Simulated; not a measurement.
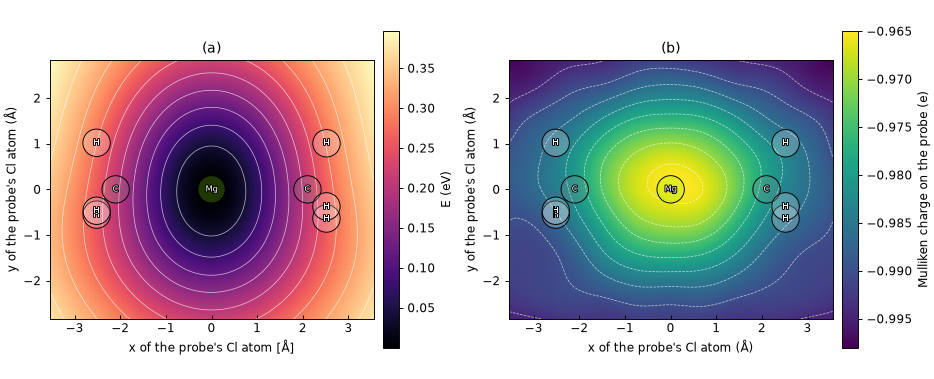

C₂H₆Mg (SMILES [CH3][Mg][CH3]) with the probe Cl-. The probe is moved over a plane parallel to the molecule's main plane, 3.96 Å above it. Coordinates scanned: (1) x of the probe's Cl atom; (2) y of the probe's Cl atom. Nothing is relaxed (molecule and probe rigid). The grid has 11 × 9 points. Points are written as (first, second). All energies are given in eV relative to the lowest grid point. These are results of an electronic-structure code, RKS B3LYP-D4/def2-SVPD, not measurements.

Panel (a) is the energy and panel (b) the computed Mulliken charge on the probe on the same grid.

In the figure: a smooth colour map with a few white contour lines, labelled circles for the molecule's atoms, projected on the plane. Between grid points the surface is interpolated.

How does the Mulliken charge on the probe vary over the map, and what is it at the lowest grid point?

Answer. Leaving out the highest fifth of the energies, it runs from −0.99 e at (−2.13 Å, 2.84 Å) to −0.96 e at (0.00 Å, 0.00 Å) [nearest 1 Mg at 3.96 Å]. At the lowest grid point, (0.00 Å, 0.00 Å) [nearest 1 Mg at 3.96 Å], it is −0.96 e.

Run time: the run behind this (10 atoms in its input) took 11 min on one thread of Arm Neoverse V2. The command was `dft run input.yaml --threads 1 --pin off --max-ram 2560MiB --backend cpu --events-out ev --progress --plain --runs-dir out`. The host was shared with other jobs. The program was a development build.
